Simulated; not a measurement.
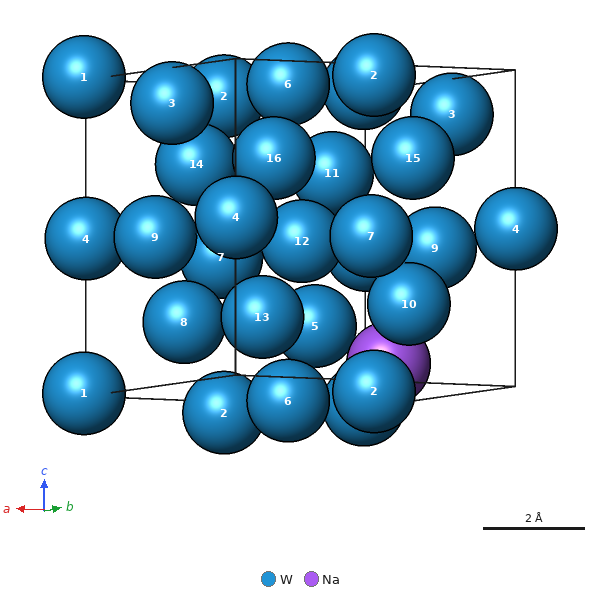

*The input geometry (spheres-only view of the cell of the calculation, seen at an oblique angle; atoms are numbered from 1 in the order of the input). An atom can appear more than once, as a periodic image.*

## NaW₁₆: molecular dynamics (part 1 of 3)

The run: molecular dynamics of NaW₁₆ (defect cell, 17 atoms in the cell). Method and program: DFT PBE, scalar-relativistic, plane waves, PAW, PAW set soft_1, no spin polarisation.

It belongs to a series of runs on one base structure; here: dynamics from the last frame of the run before. Figures and captions count atoms from 1; the log counts them from 0 in places.

**Input**
```yaml
accuracy: low
crystal:
  lattice:
    - [6.32, 0.0, 0.0]
    - [0.0, 6.32, 0.0]
    - [0.0, 0.0, 6.32]
  atoms:
    - { symbol: W, position: [0.02874222, 0.04288052, 0.00533655] }
    - { symbol: W, position: [0.51537403, 0.01976919, -0.0356227] }
    - { symbol: W, position: [-0.03420183, 0.51348862, -0.10644883] }
    - { symbol: W, position: [0.01691692, 0.03679244, 0.49522821] }
    - { symbol: W, position: [0.31385352, 0.24981981, 0.22985615] }
    - { symbol: W, position: [0.55416734, 0.5196282, -0.0325513] }
    - { symbol: W, position: [0.5347564, 0.03727709, 0.4536701] }
    - { symbol: W, position: [0.79813914, 0.28227532, 0.22261494] }
    - { symbol: W, position: [0.03215539, 0.52506638, 0.46720915] }
    - { symbol: W, position: [0.28969392, 0.83123397, 0.26190107] }
    - { symbol: W, position: [0.27377664, 0.2899485, 0.71238931] }
    - { symbol: W, position: [0.51023606, 0.53003825, 0.47241926] }
    - { symbol: W, position: [0.77020013, 0.75066591, 0.20872502] }
    - { symbol: W, position: [0.74017903, 0.25640009, 0.72537192] }
    - { symbol: W, position: [0.24754276, 0.77943444, 0.72812423] }
    - { symbol: W, position: [0.76724905, 0.82143641, 0.70615723] }
    - { symbol: Na, position: [0.21858337, 0.56263554, 0.09342019] }
basis:
  ecutwfc: 420.0
kpoints:
  mp_grid: { grid: [2, 2, 2] }
hamiltonian:
  xc: pbe
  pseudopotentials: { kind: paw, paw: { folder: soft_1 } }
scf:
  occupations: { method: fermi_dirac, width: 0.05 }
  lower_state_search: "off"
md:
  timestep: 3.0
  n_steps: 300
  ensemble: nvt_nose_hoover
  temperature: 1680.0
  initial_velocities: maxwell_boltzmann
  seed: 710383
  nose_hoover: { tau: 200.0, chain_length: 3 }
```

Launch command:
```bash
dft run input.yaml --threads 2 --pin off --max-ram 5120MiB --backend cpu --events-out ev --progress --plain --runs-dir out
```

**What the program printed**
```
Warning: md: disabling space-group detection — thermal motion breaks the input geometry's symmetry, so no spatial operation reduces the k-mesh or symmetrises the density; time reversal is kept, so that k and −k are solved as one point where they differ and the mesh holds both, and exact exchange and, on two spinor components, a DFT+U term hold to it where the run has them: on two components no moment then forms, and a state that bears one, which a typed moment (crystal.atoms[].spin; refused beside efield: under a hybrid functional) reaches, can lie lower, under hf by electronvolts; crystal.symmetry.detect: false (a key that needs symmetry detection or time reversal refuses this as the deck is read) with time_reversal: false beside it drops time reversal too
Engine: dft, aarch64-unknown-linux-gnu
Pseudopotentials: kind: paw
Pseudopotential: W, paw, valence charge 14, recommended cutoff 420 eV (normal), [file]
Pseudopotential: Na, paw, valence charge 9, recommended cutoff 420 eV (normal), [file]
Functional definition: PBE
  parameter kappa = 0.804
  parameter beta = 0.06672455060314922
  exchange = pbe_x(kappa = kappa, mu = beta*pi^2/3)
  correlation = pbe_c(beta = beta)
Crystal: 17 atoms, lattice volume = 252.436 Å³
Basis set: ecut = 420 eV, 4945 PW (Γ), exchange–correlation on 90×90×90 points (8 copies of the dense FFT grid, shifted against one another)
Bands: 140, of which v1, the nominal top of the filled ones, is band 117 counted from 1 (116 counted from 0)
Symmetry: 1 space group operations
k-points: 8
Non-local potential: W, projectors of the file, l = 0: 3, l = 1: 2, l = 2: 2, l = 3: 1
Non-local potential: Na, projectors of the file, l = 0: 3, l = 1: 2, l = 2: 1
PAW form: soft (Blöchl's): semilocal exchange-correlation on the pseudo side does not see the compensation charge
PAW one-centre angular grid: W, 590 points (default); XC on 64 Gauss nodes
PAW one-centre angular grid: Na, 110 points (default); XC on 64 Gauss nodes
Initial density: superposition of atomic densities (chi_scale 0.1, normalization cell, long waves kept (reshape's long-wave potential 0.02 eV rms))
Initial wavefunctions: pseudopotential atomic-orbital guess
Functional: x = pbe(κ = 0.804, μ = 0.2195149727645171), c = pbe(β = 0.06672455060314922)
SCF iter   1: F=—  HF=-167650.785086 eV  |F-HF|=—  |Δ(HF+E_count)|=         —  Δρ=7.86e-2  dr2=3.69e1  ethr=3.10e-3  ⟨swp⟩=5.5  Hψ=4007  notcnv=0  defer=28
preconditioner: auto → Kerker (q_TF=auto, 2.692 Å⁻¹)  [metal: Δε(μ)=0.028 eV  Ē_g=5.456 eV  σ=0.050 eV  W_gap=0.14  n_scr=80 (ndim 8)  ℏωp=23.0 eV  f_vac=0.000  D(μ)=7.86/eV (n_scr^D=56)]
SCF iter   2: F=—  HF=-167646.688105 eV  |F-HF|=—  |Δ(HF+E_count)|=    4.10e0  Δρ=4.52e-2  dr2=1.26e1  ethr=3.10e-3  ⟨swp⟩=2.0  Hψ=2205  notcnv=0  defer=75
SCF iter   3: F=—  HF=-167644.643033 eV  |F-HF|=—  |Δ(HF+E_count)|=    2.05e0  Δρ=5.51e-3  dr2=1.55e-1  ethr=3.10e-3  ⟨swp⟩=3.1  Hψ=1728  notcnv=0  defer=75
SCF iter   4: F=—  HF=-167644.615017 eV  |F-HF|=—  |Δ(HF+E_count)|=   2.80e-2  Δρ=2.01e-3  dr2=1.79e-2  ethr=6.65e-5  ⟨swp⟩=2.6  Hψ=1794  notcnv=0  defer=73
SCF iter   5: F=—  HF=-167644.610393 eV  |F-HF|=—  |Δ(HF+E_count)|=   4.62e-3  Δρ=5.28e-4  dr2=1.67e-3  ethr=7.67e-6  ⟨swp⟩=2.0  Hψ=1853  notcnv=0  defer=73
SCF iter   6: F=—  HF=-167644.609969 eV  |F-HF|=—  |Δ(HF+E_count)|=   4.25e-4  Δρ=1.48e-4  dr2=6.01e-5  ethr=7.19e-7  ⟨swp⟩=2.0  Hψ=1854  notcnv=0  defer=73
SCF iter   7: F=—  HF=-167644.609944 eV  |F-HF|=—  |Δ(HF+E_count)|=   2.48e-5  Δρ=2.71e-5  dr2=2.69e-6  ethr=2.58e-8  ⟨swp⟩=2.0  Hψ=1857  notcnv=0  defer=73
SCF iter   8: F=—  HF=-167644.609700 eV  |F-HF|=—  |Δ(HF+E_count)|=   2.44e-4  Δρ=6.05e-6  dr2=1.14e-7  ethr=1.15e-9  ⟨swp⟩=2.0  Hψ=1888  notcnv=0  defer=73
SCF iter   9: F=-167644.609700 eV  HF=-167644.609700 eV  |F-HF|=8.44e-10  |Δ(HF+E_count)|=   2.70e-8  Δρ=1.01e-6  dr2=2.37e-9  ethr=7.30e-12  ⟨swp⟩=4.0  Hψ=3439  notcnv=0
SCF 1 converged in 9 iterations: F = -167644.609700 eV  dr2 = 2.37e-9
  greatest PAW one-centre occupation: 1.007 electrons in one spin orbital (limit 2), on the Na atom at site 16 (counted from 0), in its partial waves of l = 1
md step     0: t =     0.00 fs  T =  1680.0 K  F+E_penalty+E_count = -167644.60970029 eV  E_kin = 3.474509 eV  conserved = -167641.13519152 eV  (9 SCF iters)
Initial density: handed on by an earlier stage of this run
Initial wavefunctions: those handed on with the density
iter 1 solved again at ethr=1.52e-5 eV; its pass at ethr=3.10e-3 eV (dr2=3.53e-2 eV) is discarded
SCF iter   1: F=—  HF=-167644.643645 eV  |F-HF|=—  |Δ(HF+E_count)|=         —  Δρ=3.14e-3  dr2=3.34e-2  ethr=1.52e-5  ⟨swp⟩=2.1  Hψ=5046  notcnv=0
preconditioner: auto → Kerker (q_TF=auto, 2.692 Å⁻¹)  [metal: Δε(μ)=0.047 eV  Ē_g=5.257 eV  σ=0.050 eV  W_gap=0.22  n_scr=80 (ndim 8)  ℏωp=23.0 eV  f_vac=0.000  D(μ)=8.99/eV (n_scr^D=80)]
SCF iter   2: F=—  HF=-167644.639785 eV  |F-HF|=—  |Δ(HF+E_count)|=   3.86e-3  Δρ=1.79e-3  dr2=1.15e-2  ethr=1.43e-5  ⟨swp⟩=1.0  Hψ=1120  notcnv=0
SCF iter   3: F=—  HF=-167644.637597 eV  |F-HF|=—  |Δ(HF+E_count)|=   2.19e-3  Δρ=1.84e-4  dr2=1.51e-4  ethr=4.95e-6  ⟨swp⟩=2.0  Hψ=1497  notcnv=0
SCF iter   4: F=—  HF=-167644.637570 eV  |F-HF|=—  |Δ(HF+E_count)|=   2.70e-5  Δρ=3.77e-5  dr2=4.26e-6  ethr=6.47e-8  ⟨swp⟩=2.0  Hψ=1536  notcnv=0
SCF iter   5: F=—  HF=-167644.637314 eV  |F-HF|=—  |Δ(HF+E_count)|=   2.55e-4  Δρ=9.50e-6  dr2=2.99e-7  ethr=1.83e-9  ⟨swp⟩=2.0  Hψ=1935  notcnv=0
SCF iter   6: F=—  HF=-167644.637314 eV  |F-HF|=—  |Δ(HF+E_count)|=   6.98e-8  Δρ=3.15e-6  dr2=3.41e-8  ethr=1.28e-10  ⟨swp⟩=2.0  Hψ=1928  notcnv=0
SCF iter   7: F=-167644.637314 eV  HF=-167644.637314 eV  |F-HF|=1.78e-9  |Δ(HF+E_count)|=   1.32e-8  Δρ=1.00e-6  dr2=2.72e-9  ethr=7.30e-12  ⟨swp⟩=4.0  Hψ=3701  notcnv=0
SCF 2 converged in 7 iterations: F = -167644.637314 eV  dr2 = 2.72e-9
  greatest PAW one-centre occupation: 1.008 electrons in one spin orbital (limit 2), on the Na atom at site 16 (counted from 0), in its partial waves of l = 1
md step     1: t =     3.00 fs  T =  1693.2 K  F+E_penalty+E_count = -167644.63731428 eV  E_kin = 3.501813 eV  conserved = -167641.13549988 eV  (7 SCF iters)
[... from here on the SCF iterations and repeated set-up lines of each step are left out, up to the last step ...]
md step     2: t =     6.00 fs  T =  1691.8 K  F+E_penalty+E_count = -167644.63440238 eV  E_kin = 3.498850 eV  conserved = -167641.13553884 eV  (7 SCF iters)
md step     3: t =     9.00 fs  T =  1675.3 K  F+E_penalty+E_count = -167644.60011902 eV  E_kin = 3.464787 eV  conserved = -167641.13529738 eV  (6 SCF iters)
md step     4: t =    12.00 fs  T =  1645.5 K  F+E_penalty+E_count = -167644.53811417 eV  E_kin = 3.403208 eV  conserved = -167641.13485622 eV  (6 SCF iters)
md step     5: t =    15.00 fs  T =  1605.7 K  F+E_penalty+E_count = -167644.45531220 eV  E_kin = 3.320922 eV  conserved = -167641.13435709 eV  (5 SCF iters)
md step     6: t =    18.00 fs  T =  1559.7 K  F+E_penalty+E_count = -167644.35969591 eV  E_kin = 3.225805 eV  conserved = -167641.13393967 eV  (4 SCF iters)
md step     7: t =    21.00 fs  T =  1510.8 K  F+E_penalty+E_count = -167644.25808211 eV  E_kin = 3.124638 eV  conserved = -167641.13367507 eV  (3 SCF iters)
md step     8: t =    24.00 fs  T =  1461.2 K  F+E_penalty+E_count = -167644.15492921 eV  E_kin = 3.021934 eV  conserved = -167641.13354320 eV  (4 SCF iters)
md step     9: t =    27.00 fs  T =  1412.0 K  F+E_penalty+E_count = -167644.05260465 eV  E_kin = 2.920172 eV  conserved = -167641.13346020 eV  (4 SCF iters)
md step    10: t =    30.00 fs  T =  1364.1 K  F+E_penalty+E_count = -167643.95272786 eV  E_kin = 2.821099 eV  conserved = -167641.13332714 eV  (6 SCF iters)
md step    11: t =    33.00 fs  T =  1318.7 K  F+E_penalty+E_count = -167643.85774068 eV  E_kin = 2.727242 eV  conserved = -167641.13308222 eV  (4 SCF iters)
md step    12: t =    36.00 fs  T =  1277.9 K  F+E_penalty+E_count = -167643.77186137 eV  E_kin = 2.642830 eV  conserved = -167641.13273302 eV  (4 SCF iters)
md step    13: t =    39.00 fs  T =  1244.4 K  F+E_penalty+E_count = -167643.70095875 eV  E_kin = 2.573678 eV  conserved = -167641.13235166 eV  (3 SCF iters)
md step    14: t =    42.00 fs  T =  1221.4 K  F+E_penalty+E_count = -167643.65142818 eV  E_kin = 2.526098 eV  conserved = -167641.13204124 eV  (4 SCF iters)
md step    15: t =    45.00 fs  T =  1211.3 K  F+E_penalty+E_count = -167643.62851695 eV  E_kin = 2.505259 eV  conserved = -167641.13190212 eV  (3 SCF iters)
md step    16: t =    48.00 fs  T =  1215.4 K  F+E_penalty+E_count = -167643.63467610 eV  E_kin = 2.513576 eV  conserved = -167641.13199327 eV  (4 SCF iters)
md step    17: t =    51.00 fs  T =  1232.9 K  F+E_penalty+E_count = -167643.66863987 eV  E_kin = 2.549842 eV  conserved = -167641.13228249 eV  (3 SCF iters)
md step    18: t =    54.00 fs  T =  1261.9 K  F+E_penalty+E_count = -167643.72593425 eV  E_kin = 2.609748 eV  conserved = -167641.13263206 eV  (4 SCF iters)
md step    19: t =    57.00 fs  T =  1299.6 K  F+E_penalty+E_count = -167643.80090099 eV  E_kin = 2.687805 eV  conserved = -167641.13289062 eV  (4 SCF iters)
md step    20: t =    60.00 fs  T =  1343.8 K  F+E_penalty+E_count = -167643.88883223 eV  E_kin = 2.779284 eV  conserved = -167641.13309183 eV  (7 SCF iters)
md step    21: t =    63.00 fs  T =  1392.7 K  F+E_penalty+E_count = -167643.98603266 eV  E_kin = 2.880365 eV  conserved = -167641.13336557 eV  (5 SCF iters)
md step    22: t =    66.00 fs  T =  1444.3 K  F+E_penalty+E_count = -167644.08852522 eV  E_kin = 2.987078 eV  conserved = -167641.13369759 eV  (4 SCF iters)
md step    23: t =    69.00 fs  T =  1496.5 K  F+E_penalty+E_count = -167644.19177920 eV  E_kin = 3.094963 eV  conserved = -167641.13400185 eV  (4 SCF iters)
md step    24: t =    72.00 fs  T =  1547.0 K  F+E_penalty+E_count = -167644.29117204 eV  E_kin = 3.199367 eV  conserved = -167641.13428005 eV  (4 SCF iters)
md step    25: t =    75.00 fs  T =  1593.5 K  F+E_penalty+E_count = -167644.38199249 eV  E_kin = 3.295532 eV  conserved = -167641.13453890 eV  (4 SCF iters)
md step    26: t =    78.00 fs  T =  1633.7 K  F+E_penalty+E_count = -167644.45959819 eV  E_kin = 3.378790 eV  conserved = -167641.13475660 eV  (4 SCF iters)
md step    27: t =    81.00 fs  T =  1665.9 K  F+E_penalty+E_count = -167644.52009712 eV  E_kin = 3.445261 eV  conserved = -167641.13486370 eV  (4 SCF iters)
md step    28: t =    84.00 fs  T =  1688.9 K  F+E_penalty+E_count = -167644.56146944 eV  E_kin = 3.492933 eV  conserved = -167641.13479598 eV  (4 SCF iters)
md step    29: t =    87.00 fs  T =  1703.2 K  F+E_penalty+E_count = -167644.58436711 eV  E_kin = 3.522387 eV  conserved = -167641.13457382 eV  (4 SCF iters)
md step    30: t =    90.00 fs  T =  1709.9 K  F+E_penalty+E_count = -167644.59174173 eV  E_kin = 3.536444 eV  conserved = -167641.13428592 eV  (7 SCF iters)
md step    31: t =    93.00 fs  T =  1711.1 K  F+E_penalty+E_count = -167644.58754312 eV  E_kin = 3.538924 eV  conserved = -167641.13403172 eV  (4 SCF iters)
md step    32: t =    96.00 fs  T =  1708.4 K  F+E_penalty+E_count = -167644.57523757 eV  E_kin = 3.533203 eV  conserved = -167641.13388474 eV  (4 SCF iters)
md step    33: t =    99.00 fs  T =  1702.5 K  F+E_penalty+E_count = -167644.55669881 eV  E_kin = 3.521115 eV  conserved = -167641.13387561 eV  (3 SCF iters)
md step    34: t =   102.00 fs  T =  1693.5 K  F+E_penalty+E_count = -167644.53176505 eV  E_kin = 3.502511 eV  conserved = -167641.13398570 eV  (4 SCF iters)
md step    35: t =   105.00 fs  T =  1680.5 K  F+E_penalty+E_count = -167644.49850396 eV  E_kin = 3.475509 eV  conserved = -167641.13416244 eV  (4 SCF iters)
md step    36: t =   108.00 fs  T =  1662.0 K  F+E_penalty+E_count = -167644.45402878 eV  E_kin = 3.437287 eV  conserved = -167641.13433471 eV  (4 SCF iters)
md step    37: t =   111.00 fs  T =  1636.9 K  F+E_penalty+E_count = -167644.39567942 eV  E_kin = 3.385270 eV  conserved = -167641.13441326 eV  (4 SCF iters)
md step    38: t =   114.00 fs  T =  1604.6 K  F+E_penalty+E_count = -167644.32240228 eV  E_kin = 3.318486 eV  conserved = -167641.13431280 eV  (4 SCF iters)
md step    39: t =   117.00 fs  T =  1566.0 K  F+E_penalty+E_count = -167644.23596203 eV  E_kin = 3.238734 eV  conserved = -167641.13399853 eV  (4 SCF iters)
md step    40: t =   120.00 fs  T =  1523.6 K  F+E_penalty+E_count = -167644.14138936 eV  E_kin = 3.151014 eV  conserved = -167641.13350971 eV  (7 SCF iters)
md step    41: t =   123.00 fs  T =  1481.0 K  F+E_penalty+E_count = -167644.04631998 eV  E_kin = 3.062883 eV  conserved = -167641.13294866 eV  (3 SCF iters)
md step    42: t =   126.00 fs  T =  1442.3 K  F+E_penalty+E_count = -167643.95939536 eV  E_kin = 2.982889 eV  conserved = -167641.13244211 eV  (3 SCF iters)
md step    43: t =   129.00 fs  T =  1411.3 K  F+E_penalty+E_count = -167643.88834045 eV  E_kin = 2.918711 eV  conserved = -167641.13208547 eV  (4 SCF iters)
md step    44: t =   132.00 fs  T =  1390.5 K  F+E_penalty+E_count = -167643.83851333 eV  E_kin = 2.875734 eV  conserved = -167641.13190915 eV  (3 SCF iters)
md step    45: t =   135.00 fs  T =  1381.2 K  F+E_penalty+E_count = -167643.81243818 eV  E_kin = 2.856576 eV  conserved = -167641.13188438 eV  (4 SCF iters)
md step    46: t =   138.00 fs  T =  1383.6 K  F+E_penalty+E_count = -167643.81024205 eV  E_kin = 2.861482 eV  conserved = -167641.13195736 eV  (4 SCF iters)
md step    47: t =   141.00 fs  T =  1396.9 K  F+E_penalty+E_count = -167643.83048005 eV  E_kin = 2.889113 eV  conserved = -167641.13208647 eV  (3 SCF iters)
md step    48: t =   144.00 fs  T =  1420.2 K  F+E_penalty+E_count = -167643.87081073 eV  E_kin = 2.937202 eV  conserved = -167641.13225430 eV  (3 SCF iters)
md step    49: t =   147.00 fs  T =  1451.9 K  F+E_penalty+E_count = -167643.92827545 eV  E_kin = 3.002835 eV  conserved = -167641.13246326 eV  (3 SCF iters)
md step    50: t =   150.00 fs  T =  1490.4 K  F+E_penalty+E_count = -167643.99926251 eV  E_kin = 3.082430 eV  conserved = -167641.13272172 eV  (6 SCF iters)
md step    51: t =   153.00 fs  T =  1533.6 K  F+E_penalty+E_count = -167644.07939708 eV  E_kin = 3.171637 eV  conserved = -167641.13302704 eV  (3 SCF iters)
md step    52: t =   156.00 fs  T =  1578.9 K  F+E_penalty+E_count = -167644.16357052 eV  E_kin = 3.265370 eV  conserved = -167641.13335931 eV  (3 SCF iters)
md step    53: t =   159.00 fs  T =  1623.7 K  F+E_penalty+E_count = -167644.24618174 eV  E_kin = 3.358041 eV  conserved = -167641.13369085 eV  (4 SCF iters)
md step    54: t =   162.00 fs  T =  1665.2 K  F+E_penalty+E_count = -167644.32152365 eV  E_kin = 3.443934 eV  conserved = -167641.13399533 eV  (3 SCF iters)
md step    55: t =   165.00 fs  T =  1700.8 K  F+E_penalty+E_count = -167644.38418288 eV  E_kin = 3.517598 eV  conserved = -167641.13425240 eV  (3 SCF iters)
md step    56: t =   168.00 fs  T =  1728.2 K  F+E_penalty+E_count = -167644.42934578 eV  E_kin = 3.574156 eV  conserved = -167641.13445732 eV  (4 SCF iters)
md step    57: t =   171.00 fs  T =  1745.3 K  F+E_penalty+E_count = -167644.45298849 eV  E_kin = 3.609502 eV  conserved = -167641.13461119 eV  (3 SCF iters)
```

Time and hardware: the PBE dynamics run behind this (17 atoms in its input) took 31 min of wall time on 2 threads of Arm Neoverse V1, with a peak memory of 0.94 GiB. The host was shared, so the time is rough. The program was a development build.
